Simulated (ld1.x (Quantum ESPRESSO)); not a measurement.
# A PAW potential for Hg, from input to tests, part 2 of 2

Do these settings give a usable potential? It is generated, then checked for transferability, scattering, ghosts and hardness.

ld1.x (Quantum ESPRESSO) 7.5; PBE, scalar-relativistic. The steps go on from the part before.

## (3) Configuration tests

The input, Hg.test.in:

```
 &input
   title='Hg', zed=80., rel=1, dft='PBE', iswitch=2,
   config='[Xe] 4f14 5d10 6s2 6p0'
 /
 &test
   file_pseudo='Hg.UPF', nconf=8,
   configts(1)='5p6 5d10 6s2 6p0',
   configts(2)='5p6 5d10 6s1 6p0',
   configts(3)='5p6 5d10 6s0 6p0',
   configts(4)='5p6 5d9 6s0 6p0',
   configts(5)='5p6 5d10 6s0 6p1',
   configts(6)='5p6 5d8 6s0 6p0',
   configts(7)='5p6 5d10 6s0 6p2',
   configts(8)='5p6 5d9 6s2 6p0'
 /
```

On the command line:

```console
$ ld1.x < Hg.test.in > Hg.test.out
```

Hg.test.out, the pseudopotential blocks:

```text
     ---------------------- Testing the pseudopotential ----------------------

     Hg
     scalar relativistic calculation

     atomic number is 80.00   valence charge is 18.00
     dft =SLA  PW   PBX  PBC   lsd =0 sic =0 latt =0  beta=0.20 tr2=1.0E-14
     mesh =1279 r(mesh) =  98.78773 xmin = -7.00 dx = 0.01250

     n l     nl             e AE (Ry)        e PS (Ry)    De AE-PS (Ry)
     2 1     5P   1( 6.00)       -4.88878       -4.88878       -0.00000
     3 2     5D   1(10.00)       -0.72470       -0.72471        0.00000
     1 0     6S   1( 2.00)       -0.50100       -0.50100        0.00000
     3 1     6P   1( 0.00)       -0.07687       -0.07687       -0.00000

     eps = 3.0E-16  iter =  4

     Etot =  -39245.432733 Ry,  -19622.716367 Ha, -533961.314250 eV
     Etotps =  -942.024218 Ry,    -471.012109 Ha,  -12816.892426 eV

     Ekin =     412.493196 Ry,     206.246598 Ha,    5612.255838 eV
     Encl =    -817.878443 Ry,    -408.939222 Ha,  -11127.803109 eV
     Ehrt =     203.998071 Ry,     101.999035 Ha,    2775.535146 eV
     Ecxc =    -740.637041 Ry,    -370.318521 Ha,  -10076.880301 eV
     (Ecc =      -3.255541 Ry,      -1.627771 Ha,     -44.293899 eV)

     ---------------------- End of pseudopotential test ----------------------

     ---------------------- Testing the pseudopotential ----------------------

     Hg
     scalar relativistic calculation

     atomic number is 80.00   valence charge is 18.00
     dft =SLA  PW   PBX  PBC   lsd =0 sic =0 latt =0  beta=0.20 tr2=1.0E-14
     mesh =1279 r(mesh) =  98.78773 xmin = -7.00 dx = 0.01250

     n l     nl             e AE (Ry)        e PS (Ry)    De AE-PS (Ry)
     2 1     5P   1( 6.00)       -5.55824       -5.55443       -0.00381
     3 2     5D   1(10.00)       -1.38485       -1.37795       -0.00690  !
     1 0     6S   1( 1.00)       -1.08135       -1.09205        0.01069  !
     3 1     6P   1( 0.00)       -0.54743       -0.54631       -0.00111

     eps = 5.8E-15  iter = 16

     Etot =  -39244.647215 Ry,  -19622.323607 Ha, -533950.626722 eV
     Etotps =  -941.233926 Ry,    -470.616963 Ha,  -12806.139951 eV
     dEtot_ae =       0.785519 Ry
     dEtot_ps =       0.790292 Ry,   Delta E=      -0.004774 Ry

     Ekin =     410.411292 Ry,     205.205646 Ha,    5583.930100 eV
     Encl =    -803.962784 Ry,    -401.981392 Ha,  -10938.470916 eV
     Ehrt =     192.440100 Ry,      96.220050 Ha,    2618.280950 eV
     Ecxc =    -740.122535 Ry,    -370.061267 Ha,  -10069.880084 eV
     (Ecc =      -3.255541 Ry,      -1.627771 Ha,     -44.293899 eV)

     ---------------------- End of pseudopotential test ----------------------

     ---------------------- Testing the pseudopotential ----------------------

     Hg
     scalar relativistic calculation

     atomic number is 80.00   valence charge is 18.00
     dft =SLA  PW   PBX  PBC   lsd =0 sic =0 latt =0  beta=0.20 tr2=1.0E-14
     mesh =1279 r(mesh) =  98.78773 xmin = -7.00 dx = 0.01250

     n l     nl             e AE (Ry)        e PS (Ry)    De AE-PS (Ry)
     2 1     5P   1( 6.00)       -6.30509       -6.30017       -0.00492
     3 2     5D   1(10.00)       -2.11540       -2.10193       -0.01347  !
     1 0     6S   1( 0.00)       -1.71684       -1.75065        0.03382  !
     3 1     6P   1( 0.00)       -1.09195       -1.09135       -0.00059

     eps = 5.1E-15  iter = 19

     Etot =  -39243.252559 Ry,  -19621.626280 Ha, -533931.651471 eV
     Etotps =  -939.817749 Ry,    -469.908875 Ha,  -12786.871890 eV
     dEtot_ae =       2.180174 Ry
     dEtot_ps =       2.206469 Ry,   Delta E=      -0.026295 Ry

     Ekin =     406.789945 Ry,     203.394973 Ha,    5534.659163 eV
     Encl =    -787.325087 Ry,    -393.662544 Ha,  -10712.103525 eV
     Ehrt =     180.237761 Ry,      90.118880 Ha,    2452.259661 eV
     Ecxc =    -739.520368 Ry,    -369.760184 Ha,  -10061.687188 eV
     (Ecc =      -3.255541 Ry,      -1.627771 Ha,     -44.293899 eV)

     ---------------------- End of pseudopotential test ----------------------

     ---------------------- Testing the pseudopotential ----------------------

     Hg
     scalar relativistic calculation

     atomic number is 80.00   valence charge is 18.00
     dft =SLA  PW   PBX  PBC   lsd =0 sic =0 latt =0  beta=0.20 tr2=1.0E-14
     mesh =1279 r(mesh) =  98.78773 xmin = -7.00 dx = 0.01250

     n l     nl             e AE (Ry)        e PS (Ry)    De AE-PS (Ry)
     2 1     5P   1( 6.00)       -7.39022       -7.38567       -0.00454
     3 2     5D   1( 9.00)       -3.12207       -3.11103       -0.01104  !
     1 0     6S   1( 0.00)       -2.51028       -2.53573        0.02545  !
     3 1     6P   1( 0.00)       -1.77067       -1.76923       -0.00144

     eps = 3.0E-15  iter = 13

     Etot =  -39240.641436 Ry,  -19620.320718 Ha, -533896.125328 eV
     Etotps =  -937.218685 Ry,    -468.609342 Ha,  -12751.509813 eV
     dEtot_ae =       4.791297 Ry
     dEtot_ps =       4.805533 Ry,   Delta E=      -0.014236 Ry

     Ekin =     404.631041 Ry,     202.315520 Ha,    5505.285768 eV
     Encl =    -767.238500 Ry,    -383.619250 Ha,  -10438.811581 eV
     Ehrt =     163.825345 Ry,      81.912672 Ha,    2228.957366 eV
     Ecxc =    -738.436570 Ry,    -369.218285 Ha,  -10046.941366 eV
     (Ecc =      -3.255541 Ry,      -1.627771 Ha,     -44.293899 eV)

     ---------------------- End of pseudopotential test ----------------------

     ---------------------- Testing the pseudopotential ----------------------

     Hg
     scalar relativistic calculation

     atomic number is 80.00   valence charge is 18.00
     dft =SLA  PW   PBX  PBC   lsd =0 sic =0 latt =0  beta=0.20 tr2=1.0E-14
     mesh =1279 r(mesh) =  98.78773 xmin = -7.00 dx = 0.01250

     n l     nl             e AE (Ry)        e PS (Ry)    De AE-PS (Ry)
     2 1     5P   1( 6.00)       -5.69750       -5.69438       -0.00312
     3 2     5D   1(10.00)       -1.51465       -1.50278       -0.01187  !
     1 0     6S   1( 0.00)       -1.17228       -1.20425        0.03197  !
     3 1     6P   1( 1.00)       -0.61591       -0.61600        0.00009

     eps = 9.4E-16  iter = 17

     Etot =  -39244.102581 Ry,  -19622.051290 Ha, -533943.216600 eV
     Etotps =  -940.667875 Ry,    -470.333938 Ha,  -12798.438444 eV
     dEtot_ae =       1.330153 Ry
     dEtot_ps =       1.356343 Ry,   Delta E=      -0.026190 Ry

     Ekin =     407.774492 Ry,     203.887246 Ha,    5548.054608 eV
     Encl =    -798.767534 Ry,    -399.383767 Ha,  -10867.785946 eV
     Ehrt =     190.196218 Ry,      95.098109 Ha,    2587.751370 eV
     Ecxc =    -739.871051 Ry,    -369.935526 Ha,  -10066.458476 eV
     (Ecc =      -3.255541 Ry,      -1.627771 Ha,     -44.293899 eV)

     ---------------------- End of pseudopotential test ----------------------

     ---------------------- Testing the pseudopotential ----------------------

     Hg
     scalar relativistic calculation

     atomic number is 80.00   valence charge is 18.00
     dft =SLA  PW   PBX  PBC   lsd =0 sic =0 latt =0  beta=0.20 tr2=1.0E-14
     mesh =1279 r(mesh) =  98.78773 xmin = -7.00 dx = 0.01250

     n l     nl             e AE (Ry)        e PS (Ry)    De AE-PS (Ry)
     2 1     5P   1( 6.00)       -8.55936       -8.56128        0.00191
     3 2     5D   1( 8.00)       -4.20591       -4.20270       -0.00321
     1 0     6S   1( 0.00)       -3.36327       -3.37739        0.01412  !
     3 1     6P   1( 0.00)       -2.51656       -2.51753        0.00097

     eps = 6.0E-15  iter = 15

     Etot =  -39236.984425 Ry,  -19618.492212 Ha, -533846.369155 eV
     Etotps =  -933.568162 Ry,    -466.784081 Ha,  -12701.841919 eV
     dEtot_ae =       8.448309 Ry
     dEtot_ps =       8.456056 Ry,   Delta E=      -0.007748 Ry

     Ekin =     401.037156 Ry,     200.518578 Ha,    5456.388469 eV
     Encl =    -744.554871 Ry,    -372.277435 Ha,  -10130.185083 eV
     Ehrt =     147.149588 Ry,      73.574794 Ha,    2002.072133 eV
     Ecxc =    -737.200034 Ry,    -368.600017 Ha,  -10030.117438 eV
     (Ecc =      -3.255541 Ry,      -1.627771 Ha,     -44.293899 eV)

     ---------------------- End of pseudopotential test ----------------------

     ---------------------- Testing the pseudopotential ----------------------

     Hg
     scalar relativistic calculation

     atomic number is 80.00   valence charge is 18.00
     dft =SLA  PW   PBX  PBC   lsd =0 sic =0 latt =0  beta=0.20 tr2=1.0E-14
     mesh =1279 r(mesh) =  98.78773 xmin = -7.00 dx = 0.01250

     n l     nl             e AE (Ry)        e PS (Ry)    De AE-PS (Ry)
     2 1     5P   1( 6.00)       -5.19620       -5.19394       -0.00225
     3 2     5D   1(10.00)       -1.01557       -1.00453       -0.01104  !
     1 0     6S   1( 0.00)       -0.70677       -0.73675        0.02998  !
     3 1     6P   1( 2.00)       -0.21092       -0.21121        0.00028

     eps = 3.7E-15  iter = 18

     Etot =  -39244.508454 Ry,  -19622.254227 Ha, -533948.738793 eV
     Etotps =  -941.074150 Ry,    -470.537075 Ha,  -12803.966087 eV
     dEtot_ae =       0.924279 Ry
     dEtot_ps =       0.950068 Ry,   Delta E=      -0.025789 Ry

     Ekin =     408.252919 Ry,     204.126459 Ha,    5554.563927 eV
     Encl =    -808.027308 Ry,    -404.013654 Ha,  -10993.771592 eV
     Ehrt =     198.873872 Ry,      99.436936 Ha,    2705.816876 eV
     Ecxc =    -740.173632 Ry,    -370.086816 Ha,  -10070.575298 eV
     (Ecc =      -3.255541 Ry,      -1.627771 Ha,     -44.293899 eV)

     ---------------------- End of pseudopotential test ----------------------

     ---------------------- Testing the pseudopotential ----------------------

     Hg
     scalar relativistic calculation

     atomic number is 80.00   valence charge is 18.00
     dft =SLA  PW   PBX  PBC   lsd =0 sic =0 latt =0  beta=0.20 tr2=1.0E-14
     mesh =1279 r(mesh) =  98.78773 xmin = -7.00 dx = 0.01250

     n l     nl             e AE (Ry)        e PS (Ry)    De AE-PS (Ry)
     2 1     5P   1( 6.00)       -5.80468       -5.81198        0.00730  !
     3 2     5D   1( 9.00)       -1.57662       -1.58556        0.00894  !
     1 0     6S   1( 2.00)       -1.16965       -1.16093       -0.00872  !
     3 1     6P   1( 0.00)       -0.59671       -0.59891        0.00220

     eps = 8.8E-15  iter = 23

     Etot =  -39244.292394 Ry,  -19622.146197 Ha, -533945.799141 eV
     Etotps =  -940.879387 Ry,    -470.439694 Ha,  -12801.316209 eV
     dEtot_ae =       1.140339 Ry
     dEtot_ps =       1.144831 Ry,   Delta E=      -0.004491 Ry

     Ekin =     412.273649 Ry,     206.136825 Ha,    5609.268758 eV
     Encl =    -802.105899 Ry,    -401.052949 Ha,  -10913.206713 eV
     Ehrt =     188.694376 Ry,      94.347188 Ha,    2567.317773 eV
     Ecxc =    -739.741514 Ry,    -369.870757 Ha,  -10064.696026 eV
     (Ecc =      -3.255541 Ry,      -1.627771 Ha,     -44.293899 eV)

     ---------------------- End of pseudopotential test ----------------------
```

Energies count from the reference configuration 5p6 5d10 6s2 6p0; the error is all-electron less pseudo.

```csv
valence configuration,charge,ΔE all-electron (eV),error AE − PS (meV)
5p6 5d10 6s1 6p0,+1,10.688,-65
5p6 5d10 6s0 6p0,+2,29.663,-358
5p6 5d9 6s0 6p0,+3,65.189,-194
5p6 5d10 6s0 6p1,+1,18.098,-356
5p6 5d8 6s0 6p0,+4,114.945,-105
5p6 5d10 6s0 6p2,0,12.575,-351
5p6 5d9 6s2 6p0,+1,15.515,-61
```

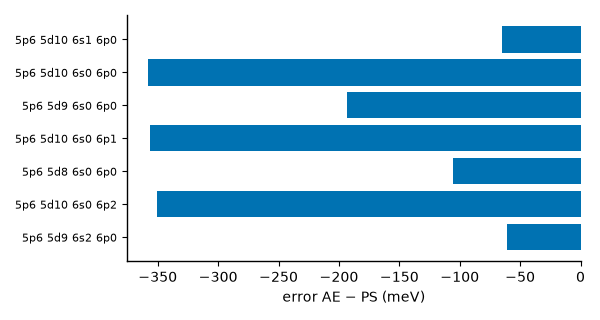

Error of the potential in each test configuration.

## (4) Scattering by logarithmic derivatives

Taken from the files of the generation run. The phase is arctan(r·u′/u) with u = r·R, unwrapped, with energies in Ry. A pole is an energy at which the radial function vanishes at the test radius. The pseudo phase is shifted by a multiple of π to meet the all-electron one at the reference energy. Levels narrower than the energy grid can be missing from the poles. Left out: p, where the overlap operator is not positive , so their phases aren't trusted. The last column is the largest difference on the grid between −1 and +1 Ry.

| channel | radius (bohr) | reference (Ry) | poles AE | poles PS | window around the reference with phases within 0.05 rad (Ry) | largest difference near zero (rad) |
| --- | --- | --- | --- | --- | --- | --- |
| s | 2.65 | -0.50 | 1.17 | 1.16 | the whole range | 0.001 |
| d | 2.65 | -0.72 | -0.47 | -1.65, -0.47 | -1.6 to 2.0 | 0.001 |

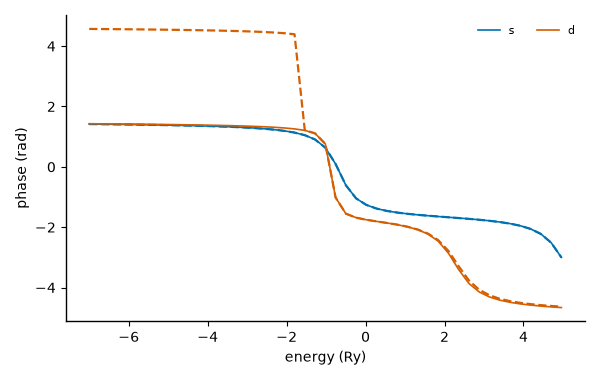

All-electron (solid) and pseudo (dashed) phases against energy.

## (5) Cutoff and ghost test in a Bessel basis

A separate test, outside the generator: the pseudo-atom's Hamiltonian at the reference potential is diagonalised in spherical Bessel functions j_l(qr) that vanish at 20 bohr, with q² up to the cutoff.

No cutoffs are read. The overlap operator is not positive in p (lowest eigenvalue -0.151), so the test is not defined there. Ghost test: ghost states, bound below the all-electron valence or empty levels of the same l: s at -521.4 eV, d at -22.3 eV (p not tested).

## (6) Summary of results

This closing draws on all 2 parts.

| quantity | value |
| --- | --- |
| cutoffs | not determined |
| bound ghosts | s at -521.43 eV, d at -22.30 eV |
| largest test error (AE − PS) | -358 meV, for 5p6 5d10 6s0 6p0 |
| largest phase difference near zero energy, channels read | 0.001 rad |
| lowest eigenvalue of the overlap (Bessel basis) | -0.151 (p) |

**Reading.** It has a bound ghost (s, d), a state that the atom doesn't have, and that rules the file out. The overlap operator is not positive definite in p, so a plane-wave run would break down once the basis is large enough. By total energies transferability is poor: the largest error is 358 meV on 29.7 eV, for 5p6 5d10 6s0 6p0. No cutoffs are read. Near zero energy the phases of the channels with partial waves that could be evaluated agree within 0.001 rad. The pseudo curves have a pole with no partner nearby in the atom's: d at -1.65 Ry. These are tests on the free atom; a crystal test is still owed.

The calculation behind this took 3.3 s of wall time on one thread of Intel Xeon 6975P-C. The machine was shared, so the time is rough.
